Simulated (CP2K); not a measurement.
# Acrylic acid: bond lengths and angles

Acrylic acid (C₃H₄O₂), its geometry optimised with PBE in CP2K. Hydrogen atoms carry no label.

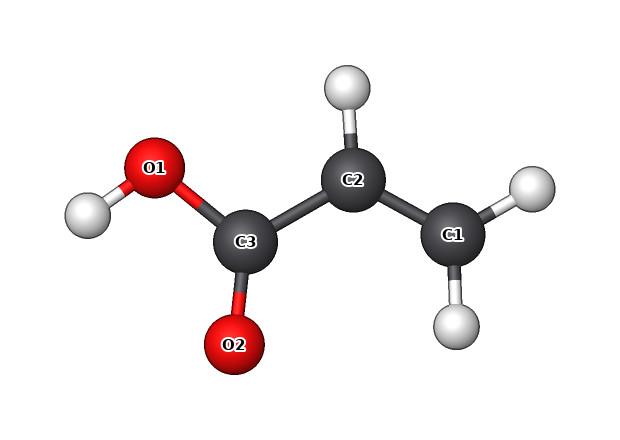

All atoms other than hydrogen lie in one plane, to within 0.01 Å. Among the bonds without hydrogen the shortest is a C–O bond with 1.223 Å, the longest a C–C bond with 1.483 Å. As a rule a carbon–carbon single bond measures about 1.54 Å, a double bond 1.34 Å and a triple bond 1.20 Å, so the lengths tell the bonds apart.

| bond | length (Å) |
| --- | --- |
| C1–C2 | 1.338 |
| C2–C3 | 1.483 |
| C3–O1 | 1.380 |
| C3–O2 | 1.223 |

| angle | degrees |
| --- | --- |
| C1–C2–C3 | 121.2 |
| C2–C3–O1 | 110.8 |
| C2–C3–O2 | 126.7 |
| O1–C3–O2 | 122.6 |

Run time: 2.6 min on 2 threads of Arm Neoverse V2, shared host (CP2K, relaxation, PBE, C3H4O2, 9 atoms, basis TZV2P-MOLOPT).
